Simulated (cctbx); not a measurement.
# What bonding does to the structure factors of GaFe₃

GaFe₃ (space group Pm3̄m, No. 221); a = 3.668 Å. Static structure factors of the conventional cell, from a density by PBE in GPAW (a 450 eV cutoff and 6 × 6 × 6 k-points), are set against those of free spherical atoms at the same places. The cell and the atoms were relaxed with PBE first. The run is spin-polarised and started ferromagnetic.

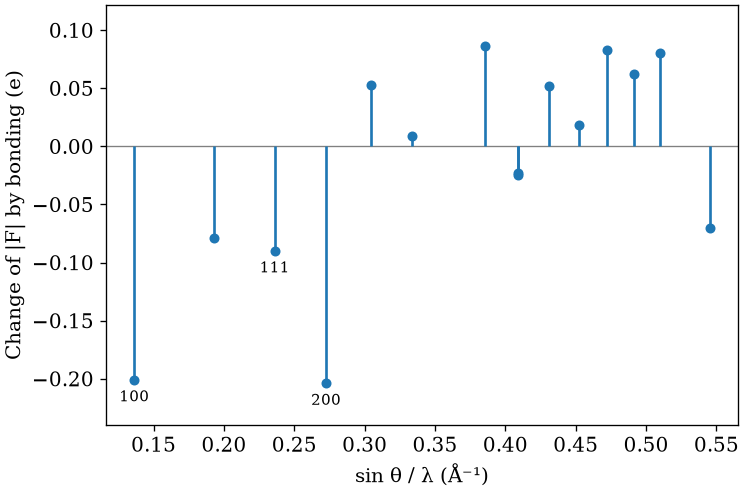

Among the reflections shown the largest change is on 200: |F| goes from 74.87 to 74.67 e, a change of −0.3 %.

| reflection | d (Å) | free atoms (e) | crystal (e) | change (e) |
| --- | --- | --- | --- | --- |
| 100 | 3.668 | 4.99 | 4.78 | −0.201 |
| 110 | 2.594 | 4.95 | 4.87 | −0.079 |
| 111 | 2.118 | 79.75 | 79.66 | −0.090 |
| 200 | 1.834 | 74.87 | 74.67 | −0.204 |
| 210 | 1.641 | 4.71 | 4.77 | 0.053 |
| 211 | 1.498 | 4.63 | 4.64 | 0.009 |
| 220 | 1.297 | 61.24 | 61.33 | 0.086 |
| 221 | 1.223 | 4.34 | 4.31 | −0.023 |

The run says nothing on whether this crystal structure is the stable one.

Unless a measurement is named, the values are calculated.

Measured cost of this study's runs, whether or not they are used above (GaFe3), on shared hosts:

| program | run | level | atoms | k-mesh | cutoff | hardware | wall time |
| --- | --- | --- | --- | --- | --- | --- | --- |
| GPAW | SCF and density | PBE, spin-polarised | 4 | 6×6×6 | 450 eV | 4 MPI ranks of Arm Neoverse N1 | 17 s |
| cctbx | structure factors | – | – | – | – | 1 thread of Arm Neoverse N1 | 0.4 s |

Each time is that of one step. Some steps read the files of earlier runs, which need not all be listed here.
